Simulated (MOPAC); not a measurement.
**Frequency calculation of CH$_{5}$GeNS (part 1 of 2)**

- system: CH$_{5}$GeNS, SMILES C[S][Ge][NH2]
- method: PM6-D3H4, closed shell, dispersion D3H4 (MOPAC 23.2.5)

The geometry was optimised with PM6-D3H4.

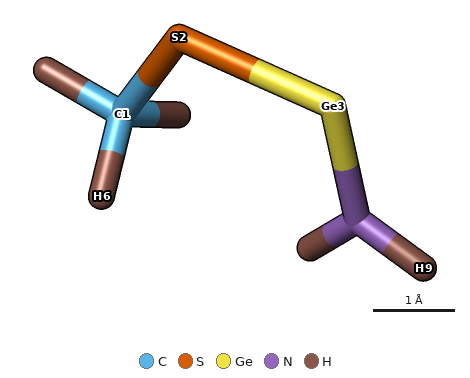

Fig. 1: The structure (stick view, seen at a tilt; atoms are numbered from 1 in the order of the input). Sticks mark near contacts.

Input (ch5gens.mop):
```
THERMO(298,398,100) FORCE SINGLET PM6-D3H4 AUX(PRECISION=6) THREADS=1

C[S][Ge][NH2]
C     -0.263308 +1     1.091347 +1    -1.063863 +1
S      1.451416 +1     0.527226 +1    -0.865835 +1
Ge     1.695815 +1    -1.041405 +1     0.696608 +1
N      0.102462 +1    -1.320595 +1     1.344511 +1
H     -0.913263 +1     0.248659 +1    -1.374536 +1
H     -0.627578 +1     1.554253 +1    -0.124566 +1
H     -0.234860 +1     1.858949 +1    -1.872457 +1
H     -0.753974 +1    -0.847458 +1     1.050504 +1
H     -0.091177 +1    -1.998995 +1     2.086634 +1
```

Run on 1 thread of Arm Neoverse N1, 98 GiB of memory available, shared host.

Launched with:
```bash
mopac ch5gens.mop
```

Output:
```
MOPAC v23.2.5
PM6-D3H4 CALCULATION RESULTS

 *  PM6-D3H4   - CORRECT DISPERSION AND HYDROGEN BOND TERMS USING THE D3H4 METHOD
 *  SINGLET    - SPIN STATE DEFINED AS A SINGLET
 *  FORCE      - FORCE CALCULATION SPECIFIED
 *  THREADS=1  - MULTI-THREADING NOT USED
 *  AUX        - OUTPUT AUXILIARY INFORMATION
 *  THERMO     - THERMODYNAMIC QUANTITIES TO BE CALCULATED
THERMO(298,398,100) FORCE SINGLET PM6-D3H4 AUX(PRECISION=6) THREADS=1

 C[S][Ge][NH2]
   ATOM   CHEMICAL          X               Y               Z
  NUMBER   SYMBOL      (ANGSTROMS)     (ANGSTROMS)     (ANGSTROMS)

     1       C         -0.26330800  *   1.09134700  *  -1.06386300  *
     2       S          1.45141600  *   0.52722600  *  -0.86583500  *
     3      Ge          1.69581500  *  -1.04140500  *   0.69660800  *
     4       N          0.10246200  *  -1.32059500  *   1.34451100  *
     5       H         -0.91326300  *   0.24865900  *  -1.37453600  *
     6       H         -0.62757800  *   1.55425300  *  -0.12456600  *
     7       H         -0.23486000  *   1.85894900  *  -1.87245700  *
     8       H         -0.75397400  *  -0.84745800  *   1.05050400  *
     9       H         -0.09117700  *  -1.99899500  *   2.08663400  *

          CARTESIAN COORDINATES

    NO.       ATOM           X           Y           Z

     1         C         -0.2633      1.0913     -1.0639
     2         S          1.4514      0.5272     -0.8658
     3        Ge          1.6958     -1.0414      0.6966
     4         N          0.1025     -1.3206      1.3445
     5         H         -0.9133      0.2487     -1.3745
     6         H         -0.6276      1.5543     -0.1246
     7         H         -0.2349      1.8589     -1.8725
     8         H         -0.7540     -0.8475      1.0505
     9         H         -0.0912     -1.9990      2.0866

           Empirical Formula: C H5 N S Ge  =     9 atoms

      MOLECULAR POINT GROUP   :   Cs

 SINGLET STATE CALCULATION

      RHF CALCULATION, NO. OF DOUBLY OCCUPIED LEVELS = 12

          HEAT OF FORMATION =       7.273023 KCALS/MOLE

          CARTESIAN COORDINATE DERIVATIVES

   NUMBER  ATOM         X            Y            Z

     1       C     -0.002570     0.003548    -0.000182
     2       S     -0.009901     0.008068    -0.004290
     3      Ge      0.011870     0.012177     0.011878
     4       N     -0.007844    -0.015171    -0.025153
     5       H      0.010133    -0.008352    -0.018519
     6       H     -0.008647    -0.000755    -0.003913
     7       H      0.001965     0.000199     0.019153
     8       H     -0.000864     0.009511     0.006132
     9       H      0.005860    -0.009225     0.014894

 DIPOLE           X         Y         Z       TOTAL
 POINT-CHG.     0.681     3.246     0.001     3.317
 HYBRID        -3.392    -0.027    -0.003     3.392
 SUM           -2.711     3.218    -0.002     4.208

          GRADIENT NORM =   0.05479

          MOLECULAR WEIGHT =  135.71

          ROTATIONAL CONSTANTS IN CM(-1)

          A =    0.23300131   B =    0.07735292   C =    0.05875659

           PRINCIPAL MOMENTS OF INERTIA IN UNITS OF 10**(-40)*GRAM-CM**2

          A =      120.1399   B =      361.8836   C =      476.4189

          ORIENTATION OF MOLECULE IN FORCE CALCULATION

    NO.       ATOM         X         Y         Z

     1          C      -2.0214   -1.4692    0.0003
     2          S      -0.2054   -1.4692    0.0003
     3         Ge       0.6830    0.5734    0.0003
     4          N      -0.6641    1.6787   -0.0022
     5          H      -2.4072   -0.9697    0.9117
     6          H      -2.4067   -0.9822   -0.9182
     7          H      -2.3211   -2.5434    0.0078
     8          H      -1.6518    1.4176   -0.0038
     9          H      -0.5553    2.6968   -0.0019

    FIRST DERIVATIVES WILL BE USED IN THE CALCULATION OF SECOND DERIVATIVES

          ESTIMATED TIME TO COMPLETE CALCULATION =        0.84 SECONDS

    FOR POINT-GROUP Cs   THERE ARE   2 UNIQUE SYMMETRY FUNCTIONS.

 STEP:   1 TIME =     0.01 SECS, INTEGRAL =      0.01 TIME LEFT: 172799.98
 STEP:   2 TIME =     0.01 SECS, INTEGRAL =      0.02 TIME LEFT: 172799.97
 STEP:   3 TIME =     0.01 SECS, INTEGRAL =      0.02 TIME LEFT: 172799.96
 STEP:   4 TIME =     0.01 SECS, INTEGRAL =      0.03 TIME LEFT: 172799.95
 STEP:   5 TIME =     0.01 SECS, INTEGRAL =      0.04 TIME LEFT: 172799.95
 STEP:   6 TIME =     0.02 SECS, INTEGRAL =      0.05 TIME LEFT: 172799.93
 STEP:   7 TIME =     0.01 SECS, INTEGRAL =      0.06 TIME LEFT: 172799.92
 STEP:   8 TIME =     0.01 SECS, INTEGRAL =      0.07 TIME LEFT: 172799.91
 STEP:   9 TIME =     0.01 SECS, INTEGRAL =      0.08 TIME LEFT: 172799.91
 STEP:  10 TIME =     0.01 SECS, INTEGRAL =      0.09 TIME LEFT: 172799.90
 STEP:  11 TIME =     0.01 SECS, INTEGRAL =      0.09 TIME LEFT: 172799.89
 STEP:  12 TIME =     0.01 SECS, INTEGRAL =      0.10 TIME LEFT: 172799.88
 STEP:  13 TIME =     0.01 SECS, INTEGRAL =      0.11 TIME LEFT: 172799.88
 STEP:  14 TIME =     0.01 SECS, INTEGRAL =      0.12 TIME LEFT: 172799.87
 STEP:  15 TIME =     0.01 SECS, INTEGRAL =      0.12 TIME LEFT: 172799.86
 STEP:  16                       INTEGRAL =      0.12 TIME LEFT: 172799.86
 STEP:  17                       INTEGRAL =      0.12 TIME LEFT: 172799.86
 STEP:  18                       INTEGRAL =      0.12 TIME LEFT: 172799.86
 STEP:  19 TIME =     0.01 SECS, INTEGRAL =      0.13 TIME LEFT: 172799.85
 STEP:  20 TIME =     0.01 SECS, INTEGRAL =      0.14 TIME LEFT: 172799.84
 STEP:  21 TIME =     0.01 SECS, INTEGRAL =      0.15 TIME LEFT: 172799.84
 STEP:  22 TIME =     0.00 SECS, INTEGRAL =      0.15 TIME LEFT: 172799.84
 STEP:  23 TIME =     0.01 SECS, INTEGRAL =      0.16 TIME LEFT: 172799.83
 STEP:  24 TIME =     0.01 SECS, INTEGRAL =      0.16 TIME LEFT: 172799.82
 STEP:  25 TIME =     0.01 SECS, INTEGRAL =      0.17 TIME LEFT: 172799.81
 STEP:  26 TIME =     0.01 SECS, INTEGRAL =      0.18 TIME LEFT: 172799.80
 STEP:  27 TIME =     0.01 SECS, INTEGRAL =      0.19 TIME LEFT: 172799.80

(To convert to Hartree/Bohr^2, multiply by (10^(-21) x N x a0^2)/(4.184 x 627.51) =  0.0642)

           FORCE MATRIX IN MILLIDYNES/ANGSTROM

                  C  1       S  2      Ge  3       N  4       H  5       H  6
 ------------------------------------------------------------------------------
     C    1   9.407036
     S    2   2.329381   4.489234
    Ge    3   0.208200   1.641228   4.504384
     N    4   0.055218   0.289837   2.948256   9.094067
     H    5   3.416335   0.558189   0.029794   0.021263   4.249157
     H    6   3.416047   0.557134   0.029439   0.021077   0.563556   4.249157
     H    7   3.378157   0.549146   0.042826   0.020165   0.570431   0.570194
     H    8   0.039021   0.048428   0.481413   3.917447   0.022614   0.022579
     H    9   0.023358   0.051517   0.498736   3.910330   0.003879   0.003894

                  H  7       H  8       H  9
 ------------------------------------------
     H    7   4.216553
     H    8   0.003280   4.555044
     H    9   0.004038   0.792380   4.565818

          HEAT OF FORMATION =       7.273023 KCALS/MOLE

          ZERO POINT ENERGY      36.544 KCAL/MOL

           NORMAL COORDINATE ANALYSIS (Total motion = 1 Angstrom)

   Root No.       1         2         3         4         5         6         7         8

                 1 A"      2 A"      1 A'      2 A'      3 A'      3 A"      4 A"      4 A'

                  84.8      92.0     141.4     204.8     355.6     394.2     679.8     689.3

           1    0.0000   -0.0000    0.0111   -0.0539    0.0972   -0.0000   -0.0000   -0.0147
           2   -0.0000    0.0000    0.1115   -0.0760    0.0335    0.0000    0.0000    0.0042
           3   -0.0640    0.0360   -0.0001   -0.0000    0.0000    0.0027    0.0027    0.0000
           4   -0.0000    0.0000    0.0129   -0.0517    0.0650   -0.0000   -0.0000    0.0052
           5    0.0000   -0.0000   -0.0108    0.0454    0.2718    0.0000   -0.0000   -0.0031
           6    0.0439   -0.0380   -0.0000   -0.0001   -0.0001    0.0099   -0.0012   -0.0000
           7    0.0000   -0.0000    0.0077    0.0421   -0.0501    0.0000   -0.0000   -0.0507
           8   -0.0000    0.0000    0.0010    0.0148   -0.1119   -0.0000    0.0000    0.0436
           9   -0.0219    0.0141    0.0000    0.0000    0.0000   -0.0057    0.0043   -0.0001
          10   -0.0000    0.0000   -0.0671   -0.0332    0.0037    0.0000    0.0001    0.2353
          11    0.0001   -0.0000   -0.0880   -0.0755   -0.0592   -0.0000   -0.0001   -0.1946
          12    0.0717   -0.0228    0.0001   -0.0000   -0.0001   -0.0024   -0.0828    0.0004
          13   -0.0616    0.0244    0.0437   -0.0916    0.0083    0.0038   -0.0189   -0.0177
          14    0.1604    0.2312    0.1347   -0.1086   -0.0286   -0.0117    0.0025   -0.0090
          15   -0.1782   -0.0807    0.0010    0.0011   -0.0014    0.0117   -0.0096    0.0027
          16    0.0619   -0.0243    0.0437   -0.0915    0.0084   -0.0038    0.0189   -0.0178
          17   -0.1606   -0.2313    0.1347   -0.1086   -0.0287    0.0117   -0.0025   -0.0089
          18   -0.1779   -0.0804   -0.0011   -0.0012    0.0014    0.0116   -0.0095   -0.0025
          19   -0.0001   -0.0002   -0.0637    0.0380    0.2671    0.0000   -0.0000    0.0027
          20    0.0001    0.0002    0.1323   -0.1027   -0.0175   -0.0000    0.0000   -0.0010
          21    0.1066    0.3214   -0.0002    0.0001    0.0002   -0.0128    0.0008    0.0000
          22   -0.0001    0.0000   -0.0495   -0.0097   -0.0035    0.0003   -0.0003    0.2168
          23    0.0001   -0.0001   -0.1547   -0.1690   -0.0236   -0.0003    0.0003   -0.1926
          24    0.1165   -0.0702    0.0001    0.0000   -0.0001   -0.4242    0.4722    0.0004
          25   -0.0000    0.0000   -0.1384   -0.1324    0.0524   -0.0003   -0.0003    0.2118
          26    0.0001   -0.0000   -0.0807   -0.0663   -0.0662    0.0003    0.0003   -0.1731
          27    0.0802   -0.0054    0.0000   -0.0001   -0.0001    0.5085    0.3933    0.0004

   Root No.       9        10        11        12        13        14        15        16

                 5 A'      6 A'      7 A'      5 A"      8 A'      6 A"      9 A'     10 A'

                 758.4     835.4     918.7     919.1    1334.6    1338.4    1340.5    1667.1

           1    0.2691    0.0025   -0.0163    0.0001   -0.0459    0.0000    0.0336   -0.0006
           2    0.0171   -0.0033    0.0638   -0.0003   -0.0233   -0.0000   -0.0451   -0.0018
           3    0.0001   -0.0000   -0.0004   -0.0639   -0.0000   -0.0464    0.0000   -0.0000
           4   -0.1207   -0.0047    0.0073   -0.0000   -0.0062   -0.0000    0.0034   -0.0005
           5   -0.0123    0.0017   -0.0158    0.0001   -0.0007    0.0000   -0.0004   -0.0003
           6   -0.0001    0.0000    0.0001    0.0131    0.0000   -0.0003   -0.0000   -0.0000
           7   -0.0004    0.0063   -0.0001   -0.0000   -0.0003    0.0000   -0.0000   -0.0003
           8    0.0050    0.0065   -0.0002    0.0000    0.0000   -0.0000    0.0002    0.0006
           9    0.0000    0.0000    0.0000    0.0004    0.0000   -0.0001    0.0000    0.0000
          10    0.0107   -0.0456   -0.0019   -0.0000    0.0017    0.0000    0.0012   -0.0402
          11   -0.0040   -0.0578    0.0046   -0.0000   -0.0005    0.0000   -0.0009    0.0341
          12   -0.0001   -0.0000   -0.0001   -0.0028   -0.0000    0.0001    0.0000   -0.0000
          13    0.1312    0.0002   -0.2094    0.3754    0.2154   -0.1151   -0.2508    0.0046
          14   -0.0353    0.0025   -0.1107    0.0205    0.1975   -0.2223    0.2757    0.0103
          15   -0.0053   -0.0035   -0.0023    0.1087   -0.0195    0.0675   -0.2612   -0.0033
          16    0.1313    0.0002   -0.2124   -0.3737    0.2154    0.1151   -0.2511    0.0046
          17   -0.0353    0.0025   -0.1109   -0.0195    0.1974    0.2223    0.2762    0.0103
          18    0.0053    0.0035    0.0029    0.1082    0.0194    0.0673    0.2604    0.0033
          19    0.2568    0.0154    0.4208   -0.0018    0.3243   -0.0003   -0.0148    0.0038
          20   -0.0143   -0.0068   -0.0850    0.0004   -0.0947    0.0003   -0.0014   -0.0019
          21    0.0001   -0.0000    0.0007    0.1050    0.0002    0.4320    0.0000   -0.0000
          22    0.0167   -0.1505   -0.0013   -0.0000    0.0007    0.0000    0.0026    0.1384
          23   -0.0347    0.4089    0.0006   -0.0000    0.0011    0.0000    0.0001   -0.4410
          24   -0.0001   -0.0004    0.0000    0.0245   -0.0001   -0.0020   -0.0000    0.0004
          25   -0.0247    0.4382    0.0024   -0.0001   -0.0151    0.0000   -0.0109    0.4498
          26   -0.0009   -0.0880    0.0034   -0.0000    0.0024    0.0000    0.0008   -0.0637
          27   -0.0001    0.0003   -0.0000    0.0094   -0.0001    0.0007   -0.0000    0.0003

   Root No.      17        18        19        20        21

                11 A'      7 A"     12 A'     13 A'     14 A'

                2657.6    2672.7    2752.1    2840.8    2885.3

           1    0.0026    0.0000    0.0000   -0.0186    0.0006
           2   -0.0491   -0.0000    0.0005   -0.0005   -0.0001
           3    0.0000   -0.0546    0.0000   -0.0000   -0.0000
           4   -0.0002   -0.0000   -0.0000   -0.0016    0.0001
           5   -0.0007    0.0000   -0.0000    0.0000    0.0001
           6    0.0000   -0.0007   -0.0000   -0.0001   -0.0000
           7   -0.0000    0.0000   -0.0001    0.0000    0.0004
           8    0.0000   -0.0000   -0.0002   -0.0000   -0.0004
           9    0.0000    0.0000   -0.0000    0.0000    0.0000
          10   -0.0001    0.0000   -0.0347    0.0002    0.0225
          11   -0.0002    0.0000   -0.0398   -0.0004   -0.0202
          12   -0.0000   -0.0002    0.0000    0.0001    0.0000
          13   -0.0828   -0.1644    0.0002    0.0997   -0.0030
          14    0.0742    0.2200   -0.0013   -0.1491    0.0049
          15    0.2051    0.3564    0.0004   -0.2701    0.0065
          16   -0.0825    0.1639    0.0002    0.0993   -0.0030
          17    0.0739   -0.2195   -0.0013   -0.1486    0.0049
          18   -0.2054    0.3569   -0.0003    0.2705   -0.0066
          19    0.1403    0.0000   -0.0010    0.0728   -0.0023
          20    0.4577   -0.0000   -0.0037    0.3048   -0.0082
          21   -0.0002   -0.0424    0.0000   -0.0002   -0.0000
          22    0.0021    0.0000    0.4649   -0.0070   -0.4349
          23    0.0006    0.0000    0.1088   -0.0031   -0.1616
          24   -0.0000    0.0019    0.0003    0.0001   -0.0002
          25    0.0001    0.0000    0.0281    0.0022    0.0912
          26    0.0022    0.0000    0.4615    0.0096    0.4697
          27   -0.0000    0.0006   -0.0003    0.0001   -0.0003

           MASS-WEIGHTED COORDINATE ANALYSIS (NORMAL COORDINATES)

   Root No.       1         2         3         4         5         6         7         8

                 1 A"      2 A"      1 A'      2 A'      3 A'      3 A"      4 A"      4 A'

                  84.8      92.0     141.4     204.8     355.6     394.2     679.8     689.3

           1    0.0002   -0.0002    0.0575   -0.2411    0.1717   -0.0000   -0.0000   -0.0381
           2   -0.0002    0.0001    0.5758   -0.3400    0.0591    0.0000    0.0000    0.0109
           3   -0.3632    0.2223   -0.0004   -0.0001    0.0001    0.0137    0.0135    0.0001
           4   -0.0003    0.0003    0.1086   -0.3779    0.1876   -0.0001   -0.0000    0.0218
           5    0.0003   -0.0003   -0.0907    0.3319    0.7840    0.0001   -0.0000   -0.0131
           6    0.4072   -0.3840   -0.0001   -0.0004   -0.0002    0.0839   -0.0102   -0.0001
           7    0.0002   -0.0001    0.0977    0.4636   -0.2176    0.0000   -0.0000   -0.3226
           8   -0.0002    0.0002    0.0124    0.1628   -0.4856   -0.0000    0.0000    0.2770
           9   -0.3058    0.2136    0.0001    0.0003    0.0002   -0.0721    0.0531   -0.0005
          10   -0.0003    0.0001   -0.3741   -0.1605    0.0070    0.0000    0.0003    0.6572
          11    0.0003   -0.0001   -0.4910   -0.3648   -0.1129   -0.0000   -0.0003   -0.5436
          12    0.4395   -0.1520    0.0003   -0.0000   -0.0001   -0.0136   -0.4477    0.0011
          13   -0.1013    0.0437    0.0654   -0.1187    0.0043    0.0057   -0.0274   -0.0132
          14    0.2635    0.4137    0.2014   -0.1408   -0.0146   -0.0175    0.0036   -0.0067
          15   -0.2928   -0.1444    0.0014    0.0015   -0.0007    0.0175   -0.0139    0.0020
          16    0.1017   -0.0435    0.0654   -0.1187    0.0043   -0.0057    0.0275   -0.0133
          17   -0.2639   -0.4139    0.2015   -0.1408   -0.0147    0.0175   -0.0036   -0.0067
          18   -0.2923   -0.1439   -0.0016   -0.0016    0.0007    0.0174   -0.0138   -0.0019
          19   -0.0001   -0.0004   -0.0952    0.0492    0.1366    0.0000   -0.0000    0.0020
          20    0.0001    0.0004    0.1979   -0.1332   -0.0090   -0.0000    0.0000   -0.0008
          21    0.1752    0.5751   -0.0002    0.0001    0.0001   -0.0192    0.0012    0.0000
          22   -0.0001    0.0001   -0.0740   -0.0126   -0.0018    0.0004   -0.0005    0.1624
          23    0.0001   -0.0001   -0.2314   -0.2191   -0.0120   -0.0004    0.0005   -0.1443
          24    0.1914   -0.1257    0.0002    0.0001   -0.0001   -0.6360    0.6849    0.0003
          25   -0.0001    0.0000   -0.2071   -0.1717    0.0268   -0.0005   -0.0004    0.1586
          26    0.0001   -0.0000   -0.1207   -0.0860   -0.0339    0.0005    0.0004   -0.1297
          27    0.1318   -0.0096    0.0000   -0.0001   -0.0000    0.7624    0.5705    0.0003

   Root No.       9        10        11        12        13        14        15        16

                 5 A'      6 A'      7 A'      5 A"      8 A'      6 A"      9 A'     10 A'

                 758.4     835.4     918.7     919.1    1334.6    1338.4    1340.5    1667.1
```

Run time: the MOPAC run behind this (9 atoms in its input) took 0.24 s of wall time on one thread of Arm Neoverse N1. The machine was shared with other jobs.
